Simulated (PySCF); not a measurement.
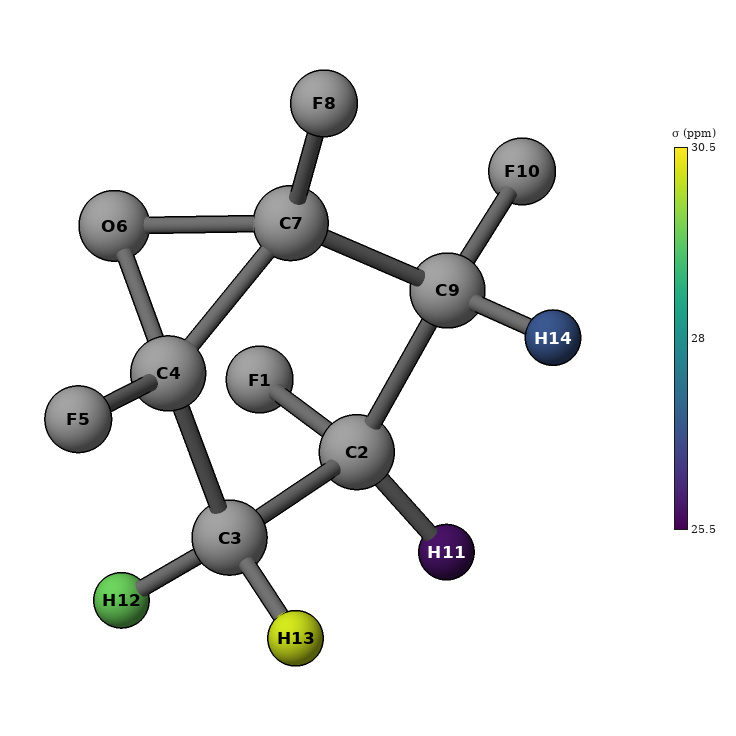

Atoms are coloured by their isotropic NMR shieldings (H only, the others grey). Geometry: a frame of a GFN2-xTB molecular-dynamics simulation, not a minimum. Method: GIAO PBE0/pcSseg-1 NMR shielding, non-relativistic, gas phase (PySCF 2.14.0).

Give the isotropic NMR shieldings of the H atoms atom by atom.

| atom | σ (ppm) |
| --- | --- |
| H11 | 25.75 |
| H12 | 29.35 |
| H13 | 30.12 |
| H14 | 26.82 |

Cost: the PBE0/pcSseg-1 NMR shielding run behind this (14 atoms in its input) took 79 s of wall time on one thread (processor not recorded).
